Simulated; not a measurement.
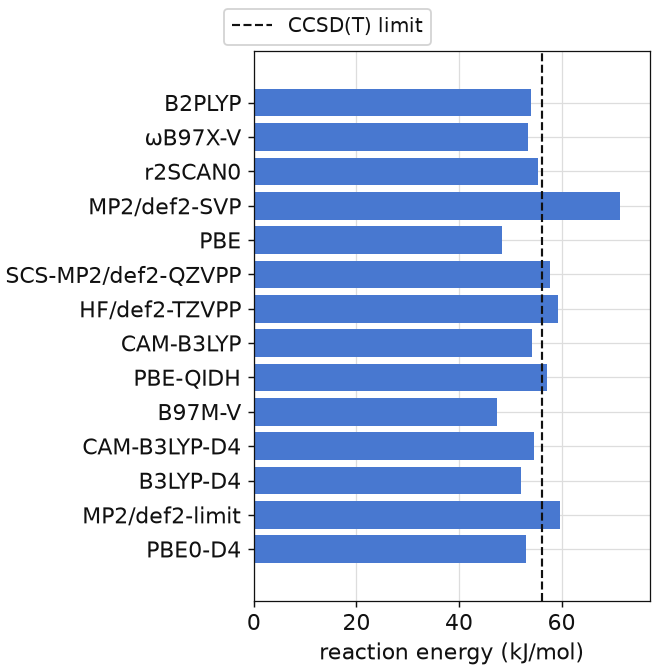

Electronic reaction energy of ScH₃O₃ ([OH][Sc]([OH])[OH]) + C₂H₇GeN (C[CH2][Ge][NH2]) [singlet] → ScNH₄O₂ ([NH2][Sc]([OH])[OH]) + C₂H₆GeO (C[CH2][Ge][OH]) [singlet] (SMILES in brackets) at several levels (functionals in def2-TZVPP unless a basis is named), isolated molecules at PBE0-D4 triple-zeta geometries, minima by their frequencies, no zero-point or thermal terms. The line is frozen-core CCSD(T) at the basis limit (MP2 extrapolated from triple and quadruple zeta, plus CCSD(T) less MP2 in a smaller set). B2PLYP and PBE-QIDH hold a correlation term that converges slowly with the basis, so part of the distance to the limit is basis error. No dispersion term is added to B2PLYP, r2SCAN0, PBE, CAM-B3LYP and PBE-QIDH. The distance of MP2/def2-SVP and SCS-MP2/def2-QZVPP to the limit includes basis error.

### What range do the values span, the line included?

From 47.5 kJ/mol (B97M-V) to 71.5 kJ/mol (MP2/def2-SVP).

### Which level comes closest to the line (CCSD(T) limit), and which misses most?

Closest r2SCAN0 (55.5 kJ/mol), against 56.2 kJ/mol; farthest MP2/def2-SVP (71.5 kJ/mol).

Caveats: no scalar relativity up to krypton; outer-core shells are correlated without core-valence functions, which makes the correlated values less sure; one conformer of each flexible molecule.
